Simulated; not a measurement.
BH3Se2: single-point calculation

- system: BH3Se2
- method: UKS SVWN5/LANL2DZ

The geometry comes from this level: PBE0-D4/def2-TZVP.

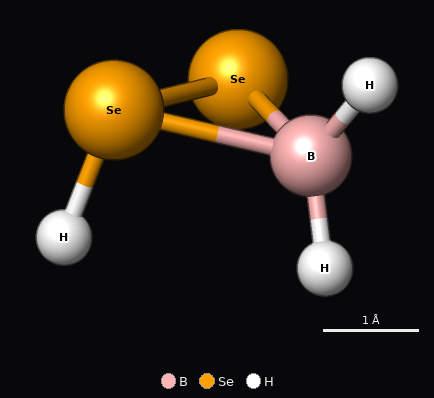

The input geometry (ball-and-stick view, seen at a tilt).

**Input file**
```yaml
crystal:
  periodic: [false, false, false]
  atoms:
    - {symbol: B, position_ang: [-0.355904, 0.212085, -0.679409]}
    - {symbol: Se, position_ang: [-0.219492, -1.741189, -0.104890]}
    - {symbol: Se, position_ang: [0.002868, 0.004075, 1.418866]}
    - {symbol: H, position_ang: [-1.459766, 0.635476, -0.829107]}
    - {symbol: H, position_ang: [0.603051, 0.676394, -1.214070]}
    - {symbol: H, position_ang: [1.471344, 0.149160, 1.362410]}
basis:
  gaussian: {orbitals: LANL2DZ, fitting: {mean_field: cc-pVTZ-jkfit}}
magnetization: {spin_polarized: true, initial_magnetization: 0}
hamiltonian: {xc: {name: SVWN5}}
```

Hardware: 2 threads of Arm Neoverse V2, 23 GiB of memory available, shared host.

Command:
```bash
dft run in.yaml --threads 2 --pin off --events-out ev --progress --plain --max-ram 4352MiB
```

**What the program printed**
```
Error: [file] can't be read: No such file or directory (os error 2)
```

**Outcome**

| quantity | value |
| --- | --- |
| outcome | refused by the program |

**Diagnosis**

A setting was made wrong on purpose: basis. The program refused the input: “[file] can't be read: No such file or directory (os error 2)”

Cost: the run behind this (6 atoms in its input) lasted 0.05 s of wall time on 2 threads of Arm Neoverse V2. The machine was shared with other jobs. The program was a development build.
